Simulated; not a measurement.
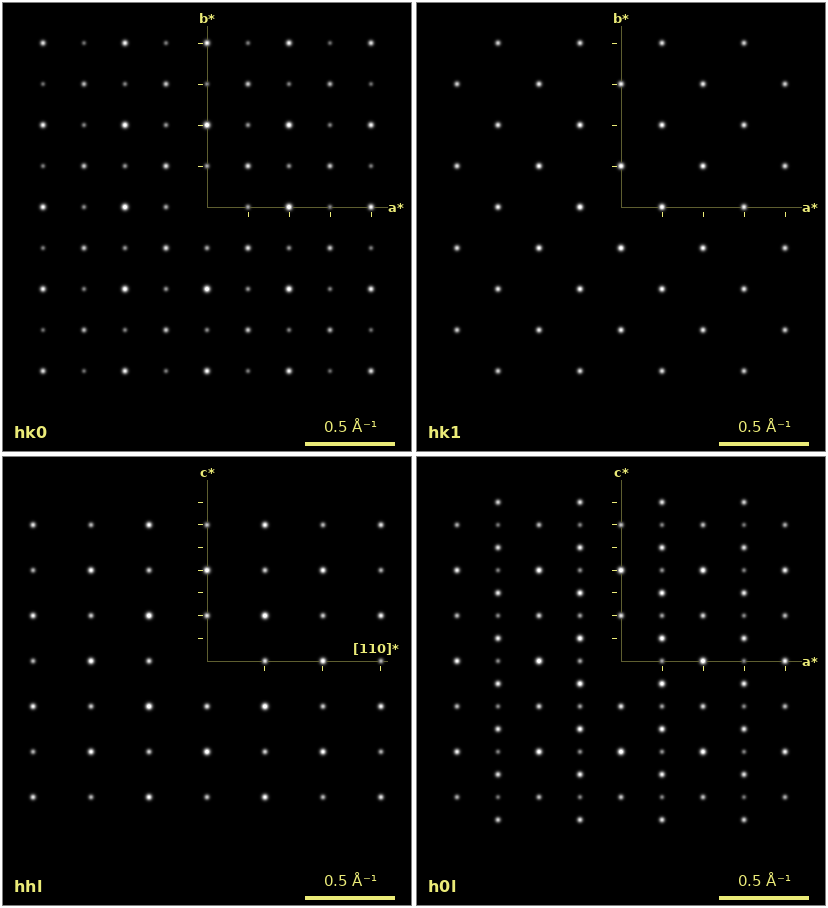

Four undistorted layers of reciprocal space, calculated for a single crystal (X-rays, kinematic |F|², B = 0.5 Å²). Tick marks count the reciprocal lattice steps of the conventional cell along each axis.

> Read the reciprocal cell and give the direct cell.

a* = 0.231, b* = 0.231, c* = 0.128 Å⁻¹; the cell is tetragonal with a = 4.32 Å, c = 7.81 Å.

> Which reflection conditions do the layers show?

Reflections are present only under these conditions. hkl: no condition; hk0: no condition; h0l: no condition; hhl: l = 2n; h00: no condition; 00l: l = 2n. The lattice is primitive (P). Further gaps, such as 0 2 1, 2 0 1, 2 0 3, come from atoms on special positions, not from the group's general conditions.

> Which space groups fit?

The intensities have Laue symmetry 4/mmm (the hk0 layer shows 4mm, hk1 shows 4mm). With these conditions the candidates are P4_2mc (No. 105), P-42c (No. 112), P4_2/mmc (No. 131). Diffraction geometry alone does not choose among them; the structure has P4_2/mmc. The compound is CmSe. Structure: the geometry relaxed at fixed volume with DFT PBE+U, scalar-relativistic, plane waves, PAW; the starting structure was generated, so it need not be a known form of this composition.

Cost: a run of the PBE+U fixed-volume relaxation behind this (4 atoms in its input) took 93 s (wall time) on 2 threads of Intel Xeon Platinum 8259CL (Skylake/Cascade Lake). Launch command: `dft run input.yaml --threads 2 --pin off --max-ram 3072MiB --backend cpu --events-out ev --progress --plain --runs-dir out`. The host was shared with other jobs. The program was a development build.
